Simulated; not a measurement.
## Run report: BeZn$_{2}$Se$_{3}$, geometry relaxation

System: BeZn$_{2}$Se$_{3}$ (I-4m2, 6 atoms in the cell).
Method: DFT PBE, scalar-relativistic, plane waves, PAW, no spin polarisation.

The structure was made by a generator, so it may or may not be a known phase.

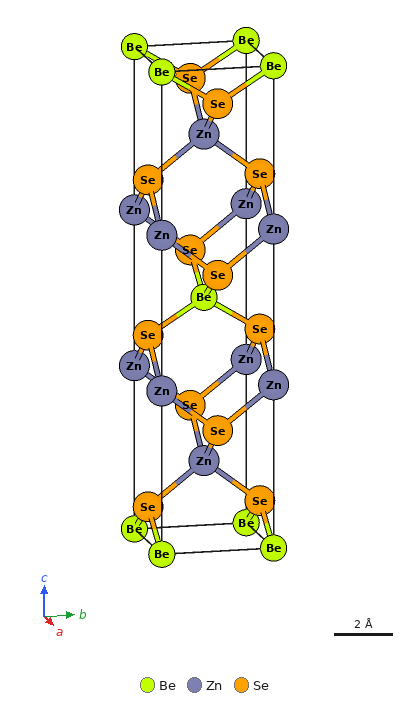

*The structure as given in the input (ball-and-stick view of the cell 2 times as large as that of the calculation, set on its symmetry axes, seen slightly off an axis). An atom can appear more than once, as a periodic image.*

Input
```yaml
crystal:
  lattice:
    - [-1.9911840672, 1.9911840672, 8.5673619377]
    - [1.9911840672, -1.9911840672, 8.5673619377]
    - [1.9911840672, 1.9911840672, -8.5673619377]
  atoms:
    - { symbol: Be, position: [0.0, 0.0, 0.0] }
    - { symbol: Zn, position: [0.6614694784, 0.6614694784, 0.0] }
    - { symbol: Zn, position: [0.3385305216, 0.3385305216, 0.0] }
    - { symbol: Se, position: [0.4278862729, 0.9278862729, 0.5] }
    - { symbol: Se, position: [0.0721137271, 0.5721137271, 0.5] }
    - { symbol: Se, position: [0.75, 0.25, 0.5] }
basis:
  ecutwfc: 420
kpoints:
  mp_grid: { grid: [10, 10, 10] }
hamiltonian:
  xc: pbe
scf:
  occupations: { method: gaussian, width: 0.02 }
output:
  forces: true
  stress: true
  eigenvalues: true
relax:
  adjacent_minimum: "off"
  f_tol: 0.01
  max_steps: 30
  cell: { stress_tol: 0.1, fix: [volume] }
```

Hardware: 1 thread of Intel Xeon @ 2.50GHz (Skylake/Cascade Lake), 189 GiB of memory available, shared host.

Run as:
```bash
dft run input.yaml --threads 1 --pin off --max-ram 2560MiB --backend cpu --events-out ev --progress --plain --runs-dir out
```

Output
```
basis.fft_grid_basis auto: the FFT boxes are laid along the combinations [[1, 0, 1], [0, 1, 1], [0, 0, 1]] of the cell's own vectors, 3.982, 3.982 and 9.018 Å long. The dense box has 27×27×64 points. Along the cell's own vectors, as sized, it would have 64×64×64, 5.62 times as many. Of the 8 symmetry operations that the crystal satisfies within crystal.symmetry.tolerance (time reversal apart; of a slab, those that keep its plane) the dense box along the cell's own vectors carries 8, and the one as laid loses 6 of those. basis.fft_grid_basis: typed keeps the cell's own vectors: state it where this run's energies or levels are differenced outside the engine with another run's, or held beside a run that keeps those vectors.
Engine: dft, x86_64-unknown-linux-gnu
Pseudopotentials: kind: paw
Pseudopotential: Be, paw, valence charge 2, recommended cutoff 420 eV (normal), Be.paw
Pseudopotential: Zn, paw, valence charge 12, recommended cutoff 420 eV (normal), Zn.paw
Pseudopotential: Se, paw, valence charge 16, recommended cutoff 420 eV (normal), Se.paw
Functional definition: PBE
  parameter kappa = 0.804
  parameter beta = 0.06672455060314922
  exchange = pbe_x(kappa = kappa, mu = beta*pi^2/3)
  correlation = pbe_c(beta = beta)
Crystal: 6 atoms, lattice volume = 135.872 Å³
Basis set: ecut = 420 eV, 2633 PW (Γ), FFT grids on a1+a3, a2+a3, a3, exchange–correlation on 54×54×128 points (8 copies of the dense FFT grid, shifted against one another)
Bands: 45, of which v1, the nominal top of the filled ones, is band 37 counted from 1 (36 counted from 0)
Symmetry: 8 space group operations
Space group: I-4m2 (ITA 119), of the structure as read, at distance tolerance 5.1e-5 Å
k-points: 102 of 1000 (time reversal used)
Non-local potential: Be, projectors of the file, l = 0: 2, l = 1: 2, l = 2: 1
Non-local potential: Zn, projectors of the file, l = 0: 2, l = 1: 2, l = 2: 3, l = 3: 1
Non-local potential: Se, projectors of the file, l = 0: 2, l = 1: 2, l = 2: 3, l = 3: 1
PAW form: soft (Blöchl's): semilocal exchange-correlation on the pseudo side does not see the compensation charge
PAW one-centre angular grid: Be, 110 points (default); XC on 64 Gauss nodes
PAW one-centre angular grid: Zn, 590 points (default); XC on 64 Gauss nodes
PAW one-centre angular grid: Se, 590 points (default); XC on 64 Gauss nodes
Initial density: superposition of atomic densities (neutral atoms: chi_scale 0, normalization atom), corrected by the library's trained network
Initial wavefunctions: pseudopotential atomic-orbital guess
Functional: x = pbe(κ = 0.804, μ = 0.2195149727645171), c = pbe(β = 0.06672455060314922)
SCF iter   1: F=—  HF=-23142.262059 eV  |F-HF|=—  |Δ(HF+E_count)|=         —  Δρ=7.03e-4  dr2=9.23e-4  ethr=1.77e-3  ⟨swp⟩=7.8  Hψ=19502  notcnv=0  defer=2
preconditioner: auto → Resta (q_TF=auto, 2.466 Å⁻¹)  ε∞=5.0  [insulator: Δε(μ)=1.571 eV  Ē_g=10.540 eV  σ=0.020 eV  W_gap=1.00  n_scr=42 (ndim 8)  ℏωp=21.1 eV  f_vac=0.096  D(μ)=0.00/eV (n_scr^D=0)  ε∞_Penn≈5.0]
SCF iter   2: F=—  HF=-23142.262114 eV  |F-HF|=—  |Δ(HF+E_count)|=   5.49e-5  Δρ=5.81e-4  dr2=9.65e-4  ethr=1.25e-6  ⟨swp⟩=2.2  Hψ=7428  notcnv=0  defer=202
SCF iter   3: F=—  HF=-23142.262011 eV  |F-HF|=—  |Δ(HF+E_count)|=   1.02e-4  Δρ=3.44e-4  dr2=3.61e-4  ethr=1.25e-6  ⟨swp⟩=2.0  Hψ=4606  notcnv=0  defer=202
SCF iter   4: F=—  HF=-23142.262008 eV  |F-HF|=—  |Δ(HF+E_count)|=   3.46e-6  Δρ=1.55e-4  dr2=2.39e-5  ethr=4.88e-7  ⟨swp⟩=2.0  Hψ=6581  notcnv=0  defer=202
SCF iter   5: F=—  HF=-23142.261984 eV  |F-HF|=—  |Δ(HF+E_count)|=   2.42e-5  Δρ=6.54e-5  dr2=6.65e-6  ethr=3.23e-8  ⟨swp⟩=2.0  Hψ=6271  notcnv=0  defer=202
SCF iter   6: F=—  HF=-23142.261986 eV  |F-HF|=—  |Δ(HF+E_count)|=   2.68e-6  Δρ=3.40e-5  dr2=2.65e-6  ethr=8.98e-9  ⟨swp⟩=2.0  Hψ=6604  notcnv=0  defer=202
SCF iter   7: F=—  HF=-23142.261987 eV  |F-HF|=—  |Δ(HF+E_count)|=   2.26e-7  Δρ=1.31e-5  dr2=4.73e-7  ethr=3.58e-9  ⟨swp⟩=2.8  Hψ=7798  notcnv=0  defer=202
SCF iter   8: F=-23142.261987 eV  HF=-23142.261987 eV  |F-HF|=1.88e-8  |Δ(HF+E_count)|=   7.98e-8  Δρ=3.69e-6  dr2=4.02e-8  ethr=1.35e-10  ⟨swp⟩=7.2  Hψ=20646  notcnv=0
SCF 1 converged in 8 iterations: F = -23142.261987 eV  dr2 = 4.02e-8
  greatest PAW one-centre occupation: 1.000 electrons in one spin orbital (limit 2), on the Se atom at site 5 (counted from 0), in its partial waves of l = 2
relax step   1: F+E_penalty+E_count = -23142.26198667 eV  Δ(F+E_penalty+E_count) = +0.000e0 eV  max|allowed force component| = 1.524e-2 eV/Å  Δτ_max = 0.0000 Å  P = -3.200 GPa  Ω = 135.872 Å³  fix = [volume]  reactions: volume -3.200 GPa  (8 SCF iters, dr2 threshold 1.00e-7 eV, accepted)
Initial density: handed on by an earlier stage of this run
Initial wavefunctions: those handed on with the density
iter 1 solved again at ethr=2.80e-8 eV; its pass at ethr=3.10e-3 eV (dr2=2.07e-5 eV) is discarded
SCF iter   1: F=—  HF=-23142.262057 eV  |F-HF|=—  |Δ(HF+E_count)|=         —  Δρ=1.68e-4  dr2=2.00e-5  ethr=2.80e-8  ⟨swp⟩=2.3  Hψ=19491  notcnv=0
preconditioner: auto → Resta (q_TF=auto, 2.466 Å⁻¹)  ε∞=5.0  [insulator: Δε(μ)=1.581 eV  Ē_g=10.544 eV  σ=0.020 eV  W_gap=1.00  n_scr=42 (ndim 8)  ℏωp=21.1 eV  f_vac=0.095  D(μ)=0.00/eV (n_scr^D=0)  ε∞_Penn≈5.0]
SCF iter   2: F=—  HF=-23142.262037 eV  |F-HF|=—  |Δ(HF+E_count)|=   1.99e-5  Δρ=8.41e-5  dr2=5.21e-6  ethr=2.71e-8  ⟨swp⟩=2.7  Hψ=6912  notcnv=0
SCF iter   3: F=—  HF=-23142.262034 eV  |F-HF|=—  |Δ(HF+E_count)|=   2.18e-6  Δρ=2.26e-5  dr2=4.78e-7  ethr=7.04e-9  ⟨swp⟩=2.0  Hψ=6825  notcnv=0
SCF iter   4: F=—  HF=-23142.262034 eV  |F-HF|=—  |Δ(HF+E_count)|=   1.31e-7  Δρ=1.03e-5  dr2=1.37e-7  ethr=6.46e-10  ⟨swp⟩=2.0  Hψ=6528  notcnv=0
SCF iter   5: F=—  HF=-23142.262034 eV  |F-HF|=—  |Δ(HF+E_count)|=   4.31e-9  Δρ=3.45e-6  dr2=2.20e-8  ethr=1.85e-10  ⟨swp⟩=2.0  Hψ=6422  notcnv=0
SCF iter   6: F=-23142.262034 eV  HF=-23142.262034 eV  |F-HF|=1.60e-10  |Δ(HF+E_count)|=   5.38e-9  Δρ=9.49e-7  dr2=2.34e-9  ethr=1.96e-11  ⟨swp⟩=4.0  Hψ=16322  notcnv=0
SCF 2 converged in 6 iterations: F = -23142.262034 eV  dr2 = 2.34e-9
relax step   2: F+E_penalty+E_count = -23142.26203436 eV  Δ(F+E_penalty+E_count) = -4.770e-5 eV  max|allowed force component| = 2.302e-3 eV/Å  Δτ_max = 0.0023 Å  P = -3.196 GPa  Ω = 135.872 Å³  energy of the carried Pulay correction = +5.339e-16 eV  fix = [volume]  reactions: volume -3.196 GPa  (6 SCF iters, dr2 threshold 1.45e-8 eV, accepted)
Initial wavefunctions: pseudopotential atomic-orbital guess (no wavefunctions were taken with the density)
iter 1 solved again at ethr=1.31e-6 eV; its pass at ethr=3.10e-3 eV (dr2=9.70e-4 eV) is discarded
SCF iter   1: F=—  HF=-23142.262050 eV  |F-HF|=—  |Δ(HF+E_count)|=         —  Δρ=1.32e-6  dr2=2.79e-9  ethr=1.31e-6  ⟨swp⟩=2.6  Hψ=28884  notcnv=0
eigensolver tolerance schedule: the retry pair's looser diagonalisation over-reported the residual by 348305.11 of it (diagonalisation noise at an unbounded share of the residual, at the tolerance the schedule requests for it); recorded, not acted on — ethr = c·dr2/N_el stays at c = 1.0e-1
SCF iter   2: F=—  HF=-23142.262034 eV  |F-HF|=—  |Δ(HF+E_count)|=   1.66e-5  Δρ=7.98e-7  dr2=1.24e-9  ethr=3.77e-12  ⟨swp⟩=3.5  Hψ=12206  notcnv=0
SCF iter   3: F=—  HF=-23142.262034 eV  |F-HF|=—  |Δ(HF+E_count)|=  8.11e-10  Δρ=4.04e-7  dr2=4.37e-10  ethr=1.68e-12  ⟨swp⟩=2.0  Hψ=8114  notcnv=0
SCF iter   4: F=-23142.262034 eV  HF=-23142.262034 eV  |F-HF|=5.82e-11  |Δ(HF+E_count)|=  4.15e-10  Δρ=2.45e-7  dr2=1.08e-10  ethr=1.00e-12  ⟨swp⟩=4.0  Hψ=16357  notcnv=0
SCF 3 converged in 4 iterations: F = -23142.262034 eV  dr2 = 1.08e-10
relax step   3: F+E_penalty+E_count = -23142.26203367 eV  Δ(F+E_penalty+E_count) = +6.952e-7 eV  max|allowed force component| = 2.301e-3 eV/Å  Δτ_max = 0.0000 Å  P = -3.196 GPa  Ω = 135.872 Å³  fix = [volume]  reactions: volume -3.196 GPa  stress off target by 7.18e-3 GPa on what of the cell is left free  SCF on the basis re-selected at this cell (its energy is not comparable with the rows above)  (4 SCF iters)
```

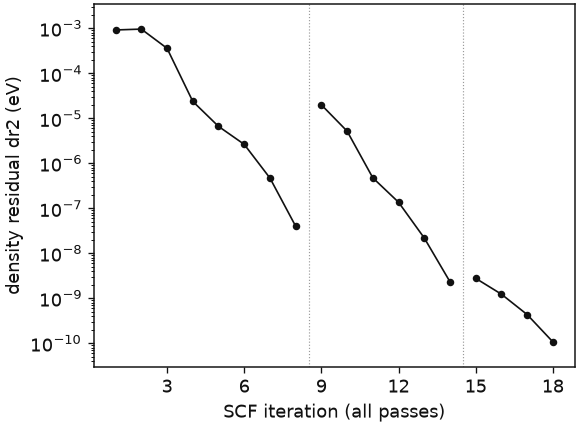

*Convergence of the self-consistent field: density residual dr2 against the SCF iteration. The dotted lines part the SCF passes of the relaxation: geometry steps, rejected trials and re-solves on a re-selected basis.*

The passes take 8, 6 and 4 iterations.

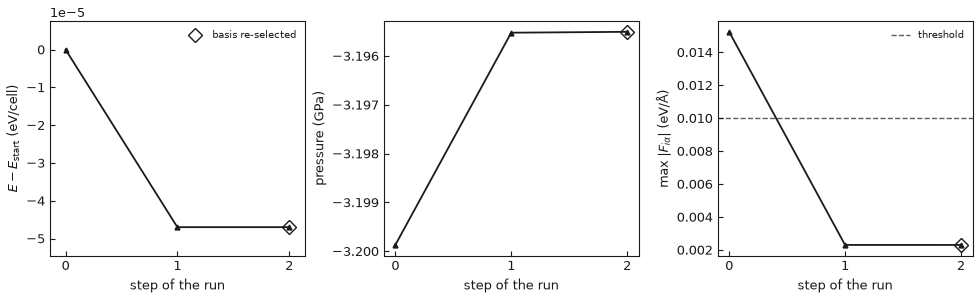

*Progress of the relaxation, step by step (the first geometry is step 0 here and step 1 in the log).*

No atom moves by more than 0.005 Å relative to the cell. The space group stays I-4m2 (No. 119). The energy falls by next to nothing (0.0 meV per cell of the calculation) in 1 geometry step. The largest force component goes from 0.015 to 0.0023 eV/Å. The pressure goes from −3.20 to −3.20 GPa. A last SCF at the same geometry on a re-selected plane-wave basis shifts the energy by next to nothing (0.0 meV per cell of the calculation).

```
basis re-selected at this cell: Δ(F+E_penalty+E_count) = +6.952e-7 eV, ΔP = +0.000 GPa vs the last step (what re-selecting the basis moved, of the pressure what is left beyond the Pulay correction that the steps carried, after the strain that the cell walked since its last selection, with what the two solves' SCF thresholds leave and, on support functions, any second-order correction that the steps lacked; it is no measure of the basis error at this ecutwfc). This SCF's stress stands 7.18e-3 GPa from its target on what of the cell is left free (relax.cell.stress_tol is 1.00e-1 GPa) and its largest allowed force component is 2.30e-3 eV/Å (relax.f_tol is 1.00e-2 eV/Å): within both
SCF converged after 4 iterations
Free energy (F): -23142.262034 eV
Harris-Foulkes:  -23142.262034 eV  (|F-HF|=5.82e-11)
Internal energy: -23142.262034 eV  (E = F + TS)
E sigma→0 (E₀):  -23142.262034 eV
Fermi energy:    6.643590 eV
--- Per-component energies (eV) ---
  E_band       = -1207.760859
  E_kinetic    = 632.676117
  E_local      = -11757.700937  (includes V_loc(G=0)·N_el)
  E_nonlocal   = -553.939352
  E_hartree    = 5513.884117
  E_xc         = -603.762733
  E_vxc        = -415.348108  (∫ρ·V_xc dr)
  E_paw        = -9450.850492  (= ΣΔE_a)
  E_vpaw       = -141.213807  (= ΣTr[D̂ρ^β])
  E_aug_tail   = -0.002508  (compensation charges beyond the density's cutoff)
  E_ewald      = -6922.566246
  E_smearing   = -0.000000  (= −TS)
  E_closure    = -0.000000  (closes the sum)
  Σ components = -23142.262034   (vs F -23142.262034, Δ=0.00e0)
--- Forces (eV/Å), atoms counted from 1 ---
  atom   1  Be     0.00000000     0.00000000    -0.00000000
  atom   2  Zn     0.00000000     0.00000000    -0.00120107
  atom   3  Zn     0.00000000     0.00000000     0.00120107
  atom   4  Se    -0.00000000    -0.00000000     0.00230078
  atom   5  Se    -0.00000000    -0.00000000    -0.00230078
  atom   6  Se    -0.00000000     0.00000000     0.00000000
  max |Σ_I F_I| component: 1.88e-16 eV/Å
--- Stress (GPa, compression-positive) ---
       -3.191914      -0.000000       0.000000
       -0.000000      -3.191914       0.000000
        0.000000       0.000000      -3.202685
  P = ⅓ Tr σ = -3.1955 GPa (-31.955 kbar)
--- Band table (eV; the first three rows and the last of 102) ---
  k-point 0: bands = ["-40.8915", "-40.8914", "-40.8909", "-40.8909", "-40.8901", "-40.8901", "-40.8878", "-40.8876", "-40.8875", "-40.8874", "-40.8617", "-40.8610", "-40.8610", "-40.8484", "-40.8451", "-7.1481", "-6.4696", "-6.2556", "-0.4791", "-0.4130", "-0.4130", "-0.3517", "-0.3157", "-0.3157", "-0.2460", "-0.1724", "-0.1480", "-0.1325", "1.8656", "2.3873", "3.6914", "3.6914", "4.5041", "4.5041", "5.6504", "5.8532", "5.8532", "7.4338", "8.8964", "9.5932", "9.9227", "10.1434", "11.3455", "11.3455", "11.4400"]
  k-point 1: bands = ["-40.8915", "-40.8913", "-40.8910", "-40.8909", "-40.8902", "-40.8901", "-40.8878", "-40.8876", "-40.8875", "-40.8874", "-40.8617", "-40.8610", "-40.8610", "-40.8483", "-40.8451", "-7.0612", "-6.4304", "-6.2333", "-0.4556", "-0.4214", "-0.4047", "-0.3352", "-0.3026", "-0.2947", "-0.2325", "-0.1631", "-0.1502", "-0.1425", "1.7220", "2.2583", "3.5207", "3.6412", "4.3759", "4.3764", "4.9796", "5.4368", "5.6050", "8.3761", "9.3637", "10.1395", "10.3895", "10.3994", "11.0098", "11.7408", "11.9329"]
  k-point 2: bands = ["-40.8913", "-40.8912", "-40.8910", "-40.8908", "-40.8903", "-40.8901", "-40.8878", "-40.8876", "-40.8875", "-40.8874", "-40.8616", "-40.8610", "-40.8610", "-40.8482", "-40.8451", "-6.8214", "-6.3283", "-6.1798", "-0.4274", "-0.4110", "-0.3776", "-0.3316", "-0.2497", "-0.2114", "-0.2039", "-0.1706", "-0.1666", "-0.1178", "1.4828", "1.9493", "3.0791", "3.2695", "3.6330", "4.3822", "4.4290", "4.8783", "5.0984", "9.4269", "10.0986", "10.3740", "10.6553", "11.2822", "11.7392", "12.0581", "12.2631"]
  k-point 101: bands = ["-40.8915", "-40.8914", "-40.8910", "-40.8910", "-40.8901", "-40.8901", "-40.8878", "-40.8876", "-40.8875", "-40.8874", "-40.8617", "-40.8610", "-40.8610", "-40.8484", "-40.8451", "-7.0047", "-6.8084", "-6.0494", "-0.4926", "-0.4214", "-0.4214", "-0.3215", "-0.3057", "-0.3057", "-0.2116", "-0.1605", "-0.1479", "-0.1326", "1.2591", "3.5495", "3.5495", "3.7073", "4.2308", "5.0405", "5.0405", "5.3787", "5.3787", "8.5950", "9.2284", "9.4061", "9.6919", "10.2528", "10.7865", "12.1334", "12.1334"]
--- Relaxed structure (2 steps of the walk, 2 accepted, 1 SCFs on fresh bases) ---
  F+E_penalty+E_count = -23142.26203367 eV   max|allowed force component| = 2.301e-3 eV/Å   (the final SCF, on the basis selected at the relaxed cell)
  cell:  # Å, volume = 135.8720 Å³
    - [-1.9918292872906673, 1.9918292872906673, 8.561812326840768]
    - [1.9918292872906673, -1.9918292872906673, 8.561812326840768]
    - [1.9918292872906673, 1.9918292872906673, -8.561812326840768]
  atoms:
    - { symbol: Be, position: [-5.037648348162141e-36, -2.443259448858638e-35, -2.9470242836748524e-35] }
    - { symbol: Zn, position: [0.6615329931295227, 0.6615329931295227, -6.324772358266347e-35] }
    - { symbol: Zn, position: [0.3384670068704775, 0.3384670068704775, -6.664609633707508e-35] }
    - { symbol: Se, position: [0.4277495877491611, 0.927749587749161, 0.49999999999999994] }
    - { symbol: Se, position: [0.07225041225083897, 0.5722504122508388, 0.49999999999999994] }
    - { symbol: Se, position: [0.75, 0.24999999999999997, 0.49999999999999994] }
```

Trajectory as extended XYZ (Å, eV, eV/Å), 3 frames, from step=1 to step=3
```
6
Lattice="-1.9912 1.9912 8.5674 1.9912 -1.9912 8.5674 1.9912 1.9912 -8.5674" Properties=species:S:1:pos:R:3:forces:R:3 step=1 energy=-23142.26199 pressure_GPa=-3.20
Be    0.0000    0.0000    0.0000    0.0000   0.0000   0.0000
Zn    0.0000    0.0000   11.3341    0.0000   0.0000  -0.0005
Zn    0.0000    0.0000    5.8006    0.0000   0.0000   0.0005
Se    1.9912    0.0000    7.3317    0.0000   0.0000  -0.0152
Se    1.9912    0.0000    1.2356    0.0000   0.0000   0.0152
Se    0.0000    1.9912    4.2837    0.0000   0.0000   0.0000
6
Lattice="-1.9918 1.9918 8.5618 1.9918 -1.9918 8.5618 1.9918 1.9918 -8.5618" Properties=species:S:1:pos:R:3:forces:R:3 step=2 energy=-23142.26203 pressure_GPa=-3.20
Be    0.0000    0.0000    0.0000    0.0000   0.0000   0.0000
Zn    0.0000    0.0000   11.3278    0.0000   0.0000  -0.0012
Zn    0.0000    0.0000    5.7958    0.0000   0.0000   0.0012
Se    1.9918    0.0000    7.3246    0.0000   0.0000   0.0023
Se    1.9918    0.0000    1.2372    0.0000   0.0000  -0.0023
Se    0.0000    1.9918    4.2809    0.0000   0.0000   0.0000
6
Lattice="-1.9918 1.9918 8.5618 1.9918 -1.9918 8.5618 1.9918 1.9918 -8.5618" Properties=species:S:1:pos:R:3:forces:R:3 step=3 energy=-23142.26203 pressure_GPa=-3.20
Be    0.0000    0.0000    0.0000    0.0000   0.0000   0.0000
Zn    0.0000    0.0000   11.3278    0.0000   0.0000  -0.0012
Zn    0.0000    0.0000    5.7958    0.0000   0.0000   0.0012
Se    1.9918    0.0000    7.3246    0.0000   0.0000   0.0023
Se    1.9918    0.0000    1.2372    0.0000   0.0000  -0.0023
Se    0.0000    1.9918    4.2809    0.0000   0.0000   0.0000
```

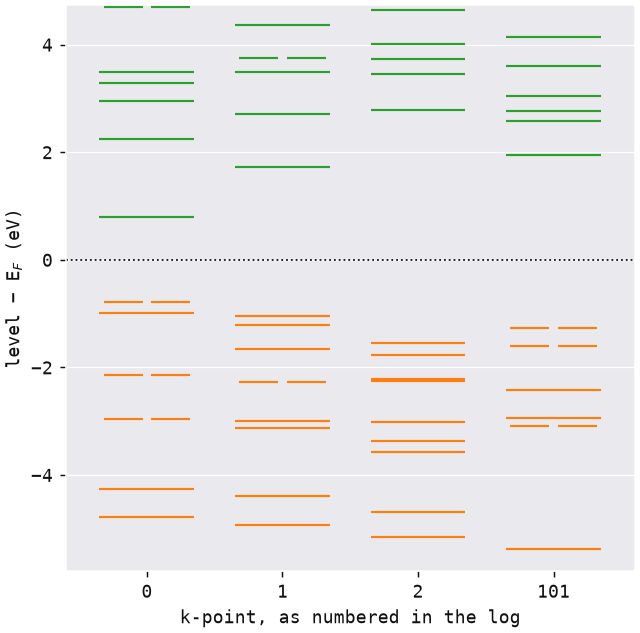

*Kohn–Sham levels near the Fermi level (dotted) at the few k-points that the log prints; levels within 0.02 eV of each other stand side by side.*

Among these points the highest filled and lowest empty levels are 1.58 eV apart, which is the gap on the mesh.

Key numbers

```json
{"quantity": "outcome", "value": "converged"}
{"quantity": "space group (tolerance 0.01 Å)", "value": "I-4m2 (119)"}
{"quantity": "electrons treated", "value": "74"}
{"quantity": "free energy", "value": "−23142.2620 eV"}
{"quantity": "Fermi energy", "value": "6.644 eV"}
{"quantity": "gap on the k-point mesh", "value": "1.58 eV"}
{"quantity": "pressure", "value": "−3.20 GPa"}
{"quantity": "final volume", "value": "135.87 Å³"}
{"quantity": "largest force (length of the vector) at the end", "value": "0.002 eV/Å"}
{"quantity": "final cell", "value": "a = 9.013 Å, b = 9.013 Å, c = 9.013 Å, α = 154.47°, β = 154.47°, γ = 36.42°"}
{"quantity": "wall time", "value": "5.2 min"}
{"quantity": "peak memory", "value": "0.73 GiB"}
```
